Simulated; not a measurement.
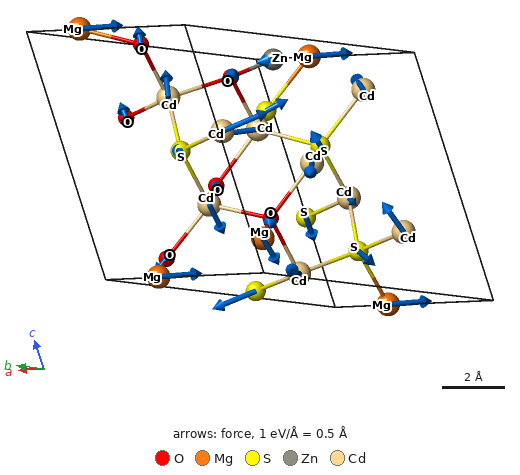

Starting geometry of a crystal of Mg2ZnCd9S6O6 (a generated structure, set up in P1) (coarse preliminary run) with the computed forces as blue arrows. Style: ball-and-stick. Shown: the cell of the calculation, from a free direction.

Case: elements placed on the wurtzite lattice at random.

Theory: DFT PBE, scalar-relativistic, plane waves, PAW. (plane-wave cutoff 420 eV; k-point mesh 2 × 2 × 2; occupations gaussian; smearing width 0.1 eV; mesh shifted by (0.5, 0.5, 0.5); no spin polarisation; cell and atoms relaxed; force threshold 0.04 eV/Å; at most 50 steps)

Question: What follows when this structure is relaxed?

Answer: It isn't relaxed: the largest force vector, on a Cd atom, is 3.74 eV/Å. The final displacements follow the starting forces only in part (cosine between the two patterns 0.84). The largest move relative to the cell is that of a Cd atom, 0.52 Å roughly along [1 −1 −2]. Largest moves by element: Cd 0.52 Å, Mg 0.47 Å, S 0.39 Å, O 0.36 Å, Zn 0.28 Å. The volume changes by +8.7 %, with a 6.425 → 6.521 Å (+1.5 %), b 8.798 → 9.172 Å (+4.3 %), c 8.798 → 8.960 Å (+1.8 %), α 78.5° → 78.9°, β 68.6° → 69.6°, γ 68.6° → 68.8°. Among the contacts that change: Cd–S 3.682 → 3.001 Å, Cd–S 2.311 → 2.652 Å, Cd–S 2.264 → 2.599 Å, Cd–S 2.288 → 2.617 Å. New near contacts form: Cd–S (3.68 → 3.00 Å). Among the angles between lasting bonds that change: O–Cd–S 108.7° → 131.9°, O–Cd–S 108.2° → 85.7°, O–Cd–S 110.1° → 130.1°. The space group stays P1 (No. 1). Over 5 accepted moves (6 points after the start) the energy falls by 349 meV per atom. The largest force component goes from 3.2 to 0.037 eV/Å. The pressure goes from 14.98 to 0.21 GPa. At 1 point the geometry stayed and the basis and grid were re-selected for the new cell (energy shift of 3.0 meV per atom at most each time). The run took 51 s on 4 threads of Intel(R) Xeon(R) 6975P-C (Granite Rapids), on a shared host, peak memory 1.8 GiB.
